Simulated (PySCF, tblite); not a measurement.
# C₄H₁₁BrGeO₂: geometry, infrared bands and NMR shifts

Aim: predict the infrared bands and NMR shifts of C₄H₁₁BrGeO₂ (`CCC[O][Ge@@H]([Br])[O]C`).

The runs use tblite 0.8.0 and PySCF 2.14.0, with density-fitted response routines of our own; the level of theory stands in each step. All values are computed, except where a source is named. Atoms count from 0, in the outputs and in this text.

## Step 1: Starting geometry

19 atoms, charge 0, multiplicity 1; geometry from: force field or distance geometry start.

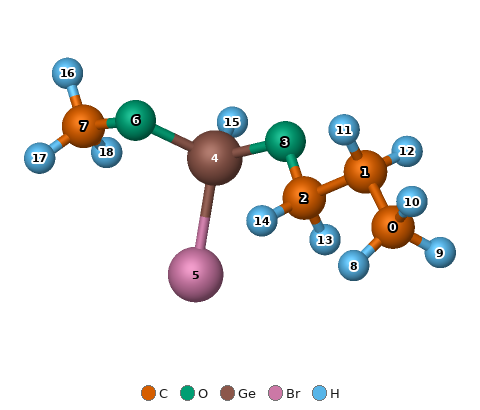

The starting geometry (carbon orange, oxygen teal, germanium brown, bromine pink, hydrogen blue), atoms numbered.

## Step 2: Geometry optimisation with GFN2-xTB

The job: settings as JSON, then the geometry in Å.

```
{"job": {"kind": "relax", "xc": "GFN2-xTB", "basis": "xTB"}, "charge": 0, "multiplicity": 1}
C     -3.459100     0.169700     0.497700
C     -2.334900    -0.535200    -0.176300
C     -0.995700     0.213400    -0.019000
O     -0.076900    -0.557700    -0.690100
Ge     1.574000     0.092100    -0.658700
Br     1.693600     2.336100    -0.153500
O      2.626800    -0.793000     0.464500
C      3.949400    -0.376100     0.336200
H     -3.166600     0.746700     1.393800
H     -4.041400     0.787100    -0.234100
H     -4.187700    -0.603300     0.877900
H     -2.236200    -1.529200     0.370500
H     -2.556700    -0.683500    -1.238400
H     -1.083700     1.199400    -0.558400
H     -0.753500     0.415300     1.042500
H      2.171400    -0.105300    -2.073700
H      4.562000    -1.232400    -0.003200
H      4.327200     0.075100     1.263100
H      3.978300     0.389800    -0.448300
```

Run with:

```sh
$ OMP_NUM_THREADS=1 python probes_run.py task.json out
```

This one command runs all jobs of the session in turn.

Standard output:

```text
step      E/eV     max force
  0    -772.22800    2.421
  1    -772.46871    0.900
  2    -772.54461    0.590
  3    -772.59814    0.519
  4    -772.63183    0.376
  5    -772.66080    0.372
  6    -772.68468    0.365
  7    -772.70689    0.336
  8    -772.72605    0.337
  9    -772.74340    0.283
 10    -772.75807    0.249
 11    -772.77085    0.242
 12    -772.78230    0.325
 13    -772.79318    0.318
 14    -772.80376    0.243
 15    -772.81274    0.215
 16    -772.81997    0.200
 17    -772.82704    0.177
 18    -772.83438    0.203
 19    -772.84111    0.209
 20    -772.84666    0.167
 21    -772.85111    0.139
 22    -772.85511    0.199
 23    -772.85920    0.201
 24    -772.86290    0.155
 25    -772.86604    0.159
 26    -772.86929    0.172
 27    -772.87338    0.258
 28    -772.87853    0.273
 29    -772.88402    0.203
 30    -772.88842    0.152
 31    -772.89162    0.145
 32    -772.89460    0.140
 33    -772.89768    0.176
 34    -772.90076    0.160
 35    -772.90361    0.117
 36    -772.90596    0.106
 37    -772.90796    0.158
 38    -772.90991    0.201
 39    -772.91158    0.146
 40    -772.91295    0.088
 41    -772.91414    0.095
 42    -772.91512    0.112
 43    -772.91631    0.108
 44    -772.91725    0.065
 45    -772.91791    0.053
 46    -772.91846    0.060
 47    -772.91908    0.073
 48    -772.91976    0.073
 49    -772.92049    0.065
 50    -772.92128    0.078
 51    -772.92216    0.103
 52    -772.92310    0.087
 53    -772.92405    0.070
 54    -772.92502    0.070
 55    -772.92595    0.074
 56    -772.92672    0.086
 57    -772.92728    0.048
 58    -772.92770    0.045
 59    -772.92809    0.052
 60    -772.92869    0.073
 61    -772.92934    0.066
 62    -772.92995    0.053
 63    -772.93053    0.053
 64    -772.93124    0.086
 65    -772.93212    0.105
 66    -772.93298    0.078
 67    -772.93364    0.055
 68    -772.93420    0.055
 69    -772.93491    0.093
 70    -772.93606    0.135
 71    -772.93775    0.147
 72    -772.93977    0.109
 73    -772.94172    0.095
 74    -772.94310    0.110
 75    -772.94384    0.235
 76    -772.94598    0.103
 77    -772.94779    0.082
 78    -772.94941    0.091
 79    -772.95052    0.089
 80    -772.95158    0.079
 81    -772.95276    0.076
 82    -772.95431    0.083
 83    -772.95614    0.104
 84    -772.95806    0.111
 85    -772.95931    0.135
 86    -772.96210    0.109
 87    -772.96496    0.108
 88    -772.96908    0.164
 89    -772.97121    0.109
 90    -772.97283    0.100
 91    -772.97450    0.097
 92    -772.97616    0.110
 93    -772.97757    0.089
 94    -772.97885    0.091
 95    -772.97981    0.061
 96    -772.98065    0.056
 97    -772.98135    0.054
 98    -772.98209    0.052
 99    -772.98270    0.045
100    -772.98333    0.050
101    -772.98403    0.054
102    -772.98482    0.052
103    -772.98571    0.056
104    -772.98673    0.066
105    -772.98801    0.077
106    -772.98960    0.103
107    -772.99176    0.129
108    -772.99454    0.172
109    -772.99804    0.134
110    -773.00038    0.118
111    -773.00263    0.097
112    -773.00419    0.124
113    -773.00573    0.127
114    -773.00729    0.096
115    -773.00919    0.086
116    -773.01095    0.083
117    -773.01265    0.110
118    -773.01425    0.114
119    -773.01560    0.087
120    -773.01738    0.073
121    -773.01975    0.094
122    -773.02162    0.093
123    -773.02332    0.092
124    -773.02432    0.078
125    -773.02480    0.059
126    -773.02509    0.052
127    -773.02538    0.031
128    -773.02555    0.026
129    -773.02573    0.026
130    -773.02583    0.027
131    -773.02596    0.024
132    -773.02609    0.024
133    -773.02624    0.028
134    -773.02642    0.031
135    -773.02666    0.036
136    -773.02694    0.029
137    -773.02715    0.028
138    -773.02730    0.024
139    -773.02745    0.028
140    -773.02765    0.038
141    -773.02786    0.044
142    -773.02809    0.036
143    -773.02834    0.039
144    -773.02860    0.033
145    -773.02882    0.042
146    -773.02902    0.033
147    -773.02924    0.027
148    -773.02950    0.025
149    -773.02966    0.025
150    -773.02975    0.021
151    -773.02984    0.021
152    -773.02991    0.017
153    -773.02996    0.013
154    -773.02998    0.010
```

Along the way: (not every step is listed)

```csv
step,energy from step 0 (eV),largest force (eV/Å)
0,0.0000,2.4206
1,-0.2407,0.9000
2,-0.3166,0.5900
3,-0.3701,0.5189
4,-0.4038,0.3760
5,-0.4328,0.3715
6,-0.4567,0.3654
7,-0.4789,0.3365
8,-0.4981,0.3368
22,-0.6271,0.1990
36,-0.6780,0.1061
50,-0.6933,0.0779
64,-0.7032,0.0865
78,-0.7214,0.0913
92,-0.7482,0.1097
106,-0.7616,0.1025
120,-0.7894,0.0731
134,-0.7984,0.0313
148,-0.8015,0.0251
149,-0.8017,0.0253
150,-0.8018,0.0214
151,-0.8018,0.0207
152,-0.8019,0.0172
153,-0.8020,0.0135
154,-0.8020,0.0100
```

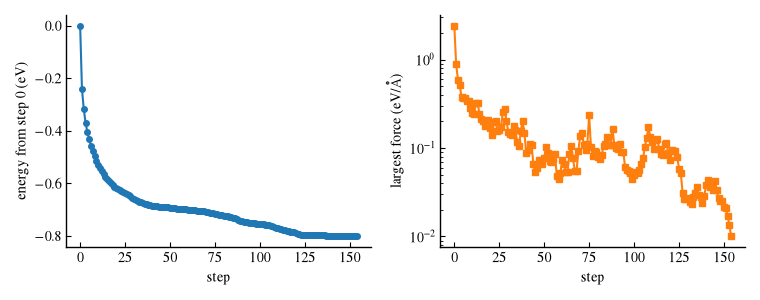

Energy and force, step by step.

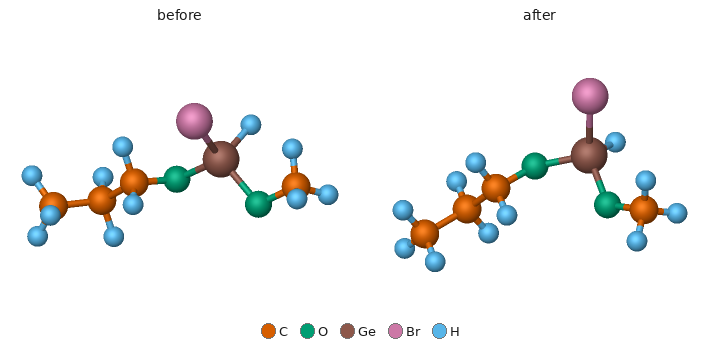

Before and after, at one scale.

Close pairs (by a distance rule), those that changed most:

| bond | before (Å) | after (Å) | change (Å) |
| --- | --- | --- | --- |
| O3–Ge4 | 1.774 | 1.714 | -0.060 |
| C2–O3 | 1.374 | 1.423 | +0.049 |
| C1–H11 | 1.139 | 1.092 | -0.047 |
| Ge4–H15 | 1.549 | 1.502 | -0.046 |
| C0–H10 | 1.128 | 1.087 | -0.041 |
| C0–C1 | 1.488 | 1.523 | +0.034 |
| C0–H9 | 1.121 | 1.088 | -0.033 |
| C2–H13 | 1.127 | 1.096 | -0.031 |

The final coordinates are the input of the step that follows.

## Step 3: Infrared spectrum with GFN2-xTB

The job: settings as JSON, then the geometry in Å.

```
{"job": {"kind": "ir", "xc": "GFN2-xTB", "basis": "xTB"}, "charge": 0, "multiplicity": 1}
C     -3.246470    -0.101974     0.843522
C     -2.249747    -0.431505    -0.259515
C     -0.989784     0.416901    -0.143413
O     -0.098102     0.049549    -1.189848
Ge     1.611525     0.114140    -1.299266
Br     2.398598     2.235995    -1.624788
O      2.270552    -0.439977     0.226621
C      3.578295    -0.283131     0.746700
H     -2.808672    -0.291236     1.821022
H     -3.541631     0.943655     0.795852
H     -4.136702    -0.716655     0.739551
H     -1.965121    -1.483925    -0.204129
H     -2.698306    -0.258445    -1.239518
H     -1.237043     1.480575    -0.241142
H     -0.519937     0.256743     0.832749
H      1.886482    -0.735088    -2.507697
H      4.251155    -1.032610     0.326563
H      3.505647    -0.426874     1.824903
H      3.979457     0.713114     0.544370
```

Standard output:

```text
mode    cm-1     km/mol
  1       7.1      1.07
  2      38.7      1.87
  3      52.7      0.55
  4      74.6      7.70
  5      97.3      0.40
  6     106.4      1.06
  7     127.8      1.80
  8     154.7     17.40
  9     212.8     18.09
 10     225.3      0.10
 11     260.9      8.07
 12     275.8     28.91
 13     315.6     29.82
 14     345.9      9.23
 15     471.9    106.24
 16     590.2    111.15
 17     611.7    102.30
 18     632.8    201.98
 19     790.8      6.36
 20     903.0      2.34
 21     934.7     10.19
 22    1040.5    224.38
 23    1054.3     82.34
 24    1092.7      4.14
 25    1123.9      3.33
 26    1133.6      2.16
 27    1138.8      5.19
 28    1150.6      2.38
 29    1231.6      2.14
 30    1274.1      1.30
 31    1301.4      4.67
 32    1361.1      3.92
 33    1413.5      1.65
 34    1416.3      1.44
 35    1472.5      2.87
 36    1476.4      0.13
 37    1478.7      3.95
 38    1493.0      0.24
 39    1499.8      4.40
 40    1502.8      3.13
 41    1915.7    224.84
 42    2900.7     35.84
 43    2919.0     30.22
 44    2947.8     27.11
 45    2968.1     28.67
 46    2981.9     30.31
 47    2993.3     14.27
 48    2993.8     30.66
 49    3035.8     45.49
 50    3039.2     37.17
 51    3047.0     28.53
```

Which atoms move in the most intense modes:

| cm⁻¹ | km/mol | atoms |
| --- | --- | --- |
| 472 | 106.2 | O6 63 %, Ge4 22 % |
| 590 | 111.2 | H15 81 % |
| 612 | 102.3 | O3 53 %, H15 16 %, C2 12 % |
| 633 | 202.0 | H15 93 % |
| 1040 | 224.4 | O6 30 %, C7 27 %, C2 19 %, O3 18 % |
| 1054 | 82.3 | C2 28 %, O3 26 %, O6 20 %, C7 18 % |
| 1916 | 224.8 | H15 99 % |
| 3036 | 45.5 | H8 66 %, H9 24 % |

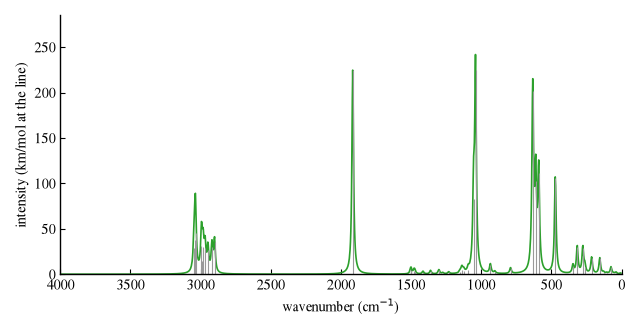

The infrared spectrum from these modes, unscaled. Lines are broadened to a width of 14 cm⁻¹ (Lorentzian).

## Step 4: NMR shieldings: PBE0/pcSseg-1

Settings changed since step 3:

```diff
@@ -1,2 +1,2 @@
-{"job": {"kind": "ir", "xc": "GFN2-xTB", "basis": "xTB"}, "charge": 0, "multiplicity": 1}
+{"job": {"kind": "nmr", "xc": "PBE0", "basis": "pcSseg-1"}, "charge": 0, "multiplicity": 1}
 C     -3.246470    -0.101974     0.843522
```

Method: GIAO PBE0/pcSseg-1 NMR shielding, non-relativistic, gas phase.

Standard output:

```text
coarse grid: 73024 points
cycle   1  E = -4959.0598465253  dE = -1.017e+00  |g| = 1.455e+00  |ddm| = 3.966e+00
cycle   2  E = -4958.6456749907  dE =  4.142e-01  |g| = 1.999e+00  |ddm| = 2.172e+00
cycle   3  E = -4959.2574241216  dE = -6.117e-01  |g| = 3.632e-01  |ddm| = 1.708e+00
cycle   4  E = -4959.2798701319  dE = -2.245e-02  |g| = 1.123e-01  |ddm| = 3.153e-01
cycle   5  E = -4959.2816208357  dE = -1.751e-03  |g| = 2.532e-02  |ddm| = 9.632e-02
cycle   6  E = -4959.2817069276  dE = -8.609e-05  |g| = 4.640e-03  |ddm| = 2.062e-02
cycle   7  E = -4959.2817101703  dE = -3.243e-06  |g| = 1.394e-03  |ddm| = 5.202e-03
final grid: 152456 points
cycle   8  E = -4959.2817835055  dE =  1.406e-07  |g| = 1.798e-03  |ddm| = 3.293e-03
cycle   9  E = -4959.2817830342  dE =  4.713e-07  |g| = 2.444e-03  |ddm| = 3.556e-03
cycle  10  E = -4959.2817841768  dE = -1.143e-06  |g| = 2.999e-04  |ddm| = 1.975e-03
cycle  11  E = -4959.2817841925  dE = -1.573e-08  |g| = 3.997e-05  |ddm| = 2.187e-04
cycle  12  E = -4959.2817841928  dE = -2.565e-10  |g| = 8.971e-06  |ddm| = 3.322e-05
converged SCF energy = -4959.2817841928

GIAO shielding tensors (ppm)
atom      isotropic    diamagn.    paramagn.     s11        s22        s33       span
  0 C      175.881     246.265     -70.383    168.598    170.237    188.810     20.212
  1 C      156.552     248.769     -92.218    138.736    158.625    172.293     33.557
  2 C      116.145     246.686    -130.541     80.321    104.699    163.414     83.092
  3 O      254.387     404.213    -149.826    201.145    253.258    308.759    107.613
  4 Ge    1305.254    2757.254   -1452.000   1239.638   1310.697   1365.426    125.788
  5 Br    2598.670    3126.144    -527.475   2380.280   2469.152   2946.577    566.296
  6 O      288.016     407.372    -119.357    213.248    287.124    363.675    150.428
  7 C      131.172     237.876    -106.704    102.396    106.232    184.887     82.491
  8 H       30.955      29.907       1.049     26.257     29.622     36.986     10.729
  9 H       30.951      28.572       2.380     26.420     29.247     37.188     10.768
 10 H       30.502      26.474       4.028     25.860     27.549     38.096     12.236
 11 H       30.019      32.587      -2.568     25.352     30.658     34.047      8.696
 12 H       29.875      31.091      -1.216     25.136     30.137     34.352      9.216
 13 H       27.686      32.476      -4.790     21.734     28.771     32.552     10.818
 14 H       27.641      34.539      -6.897     21.286     28.336     33.301     12.015
 15 H       25.728      28.479      -2.751     18.102     20.167     38.915     20.813
 16 H       27.921      25.987       1.934     23.321     24.762     35.681     12.360
 17 H       27.661      28.108      -0.447     22.885     25.090     35.009     12.125
 18 H       27.578      27.165       0.413     21.825     27.352     33.559     11.734
```

Run time: 59 s. Hardware: 1 thread of Arm Neoverse V2, shared host; peak memory 1.1 GiB.

Shifts follow as δ = σ(reference) − σ, with reference shieldings (ppm) from runs at the same level and on the same kind of geometry: 1H TMS 31.72, 13C TMS 186.9, 17O H2O 336.1, 73Ge GeMe4 1331, 79Br HBr 2622. The references are single molecules in the gas phase, so shifts against H2O, NH3, PH3, H3PO4 or CFCl3 are not on the usual liquid scales and can be off by tens of ppm. Atoms listed in one row are averaged.

```
        atoms                                environment  σ (ppm)  δ (ppm)
           C2                        sp3 CH2 bonded to O    116.1     70.8
           C7                  methyl carbon bonded to O    131.2     55.8
           C1                                    sp3 CH2    156.6     30.4
           C0                              methyl carbon    175.9     11.0
          H15  hydrogen on a germanium bonded to Br, 2 O    25.73     5.99
          H14         hydrogen on an sp3 CH2 bonded to O    27.64     4.08
          H13         hydrogen on an sp3 CH2 bonded to O    27.69     4.03
H16, H17, H18    hydrogen on a methyl carbon bonded to O    27.72     4.00
          H12                     hydrogen on an sp3 CH2    29.87     1.84
          H11                     hydrogen on an sp3 CH2    30.02     1.70
  H8, H9, H10                hydrogen on a methyl carbon    30.80     0.91
           O3                     oxygen bonded to C, Ge    254.4     81.7
           O6                     oxygen bonded to C, Ge    288.0     48.1
          Ge4             germanium bonded to Br, 2 O, H     1305       26
          Br5                       bromine bonded to Ge     2599       23
```

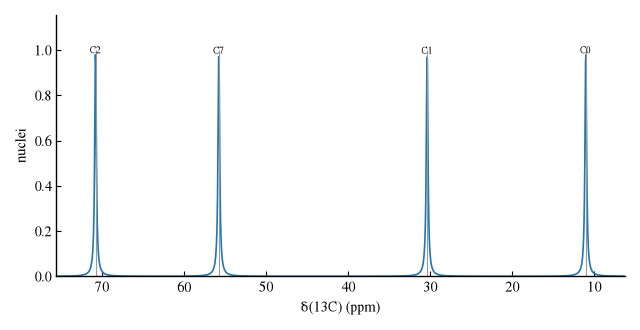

13C lines at the computed shifts, without couplings. Lines are broadened to a width of 0.24 ppm (Lorentzian).

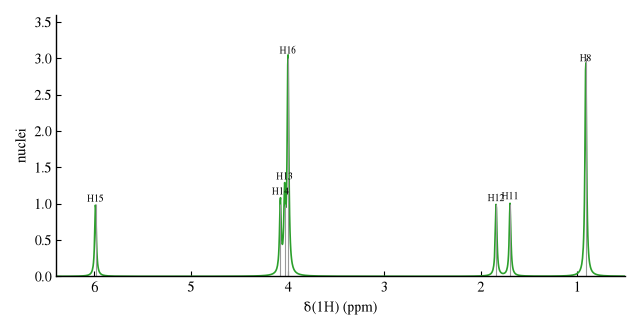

1H lines at the computed shifts, without couplings. Lines are broadened to a width of 0.02 ppm (Lorentzian).

Charges from the same density, by scheme (e):

| atoms | Mulliken | IAO | Hirshfeld | ESP fit |
| --- | --- | --- | --- | --- |
| C0 | -0.29 | -0.42 | -0.11 | -0.39 |
| C1 | -0.29 | -0.25 | -0.07 | 0.11 |
| C2 | 0.11 | -0.04 | 0.01 | 0.31 |
| O3 | -0.73 | -0.61 | -0.23 | -0.48 |
| Ge4 | 1.20 | 1.14 | 0.49 | 0.40 |
| Br5 | -0.39 | -0.28 | -0.14 | -0.15 |
| O6 | -0.73 | -0.61 | -0.24 | -0.23 |
| C7 | 0.00 | -0.20 | -0.04 | -0.27 |

ESP fit charges:

C0 -0.39; C1 0.11; C2 0.31; O3 -0.48; Ge4 0.40; Br5 -0.15; O6 -0.23; C7 -0.27; H8 0.09; H9 0.09; H10 0.11; H11 0.01; H12 0.00; H13 0.01; H14 -0.01; H15 0.03; H16 0.14; H17 0.13; H18 0.11

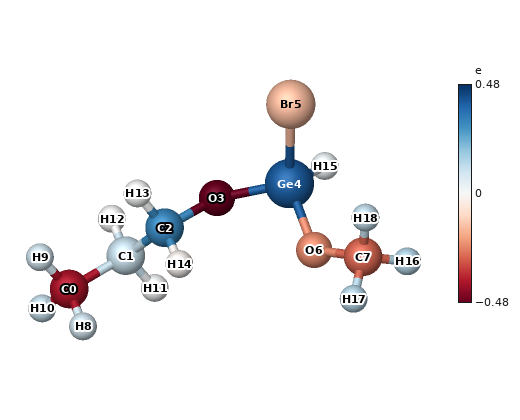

ESP fit charges, as colours on the atoms.

Mayer bond orders: C0–C1 1.05, C1–C2 1.04, C2–O3 0.85, O3–Ge4 0.92, Ge4–Br5 0.86, Ge4–O6 0.84, O6–C7 0.89.

## Step 5: Summary of results

```
                                                              quantity                                         value
                             strongest single infrared mode (GFN2-xTB)                         1916 cm⁻¹, 225 km/mol
                                          zero-point energy (GFN2-xTB)                                 91.0 kcal/mol
                                13C shifts against TMS (PBE0/pcSseg-1)                    70.8, 55.8, 30.4, 11.0 ppm
1H shifts against TMS (PBE0/pcSseg-1, means over atoms taken as alike)  5.99, 4.08, 4.03, 4.00, 1.84, 1.70, 0.91 ppm
                                17O shifts against H2O (PBE0/pcSseg-1)                                81.7, 48.1 ppm
                             73Ge shifts against GeMe4 (PBE0/pcSseg-1)                                        26 ppm
                               79Br shifts against HBr (PBE0/pcSseg-1)                                        23 ppm
```

Over 154 steps the energy fell by 0.802 eV; of the close pairs, O3–Ge4 changed most, 1.774 to 1.714 Å. All 51 modes are real, so the xTB geometry is a minimum. The strongest single mode, at 1916 cm⁻¹, moves mainly H15. GFN2-xTB is a fitted tight-binding method: band positions and strengths are rough. Its intensities can rank the bands wrongly. C2 (sp3 CH2 bonded to O) lies farthest downfield among carbon, at 70.8 ppm; pulled downfield by the heteroatom. At PBE0/pcSseg-1: Shielding is most anisotropic at Br5 (span 566 ppm, paramagnetic term -527 ppm). Spin-orbit coupling is left out, which matters for shieldings and couplings at and beside the heavy atoms.
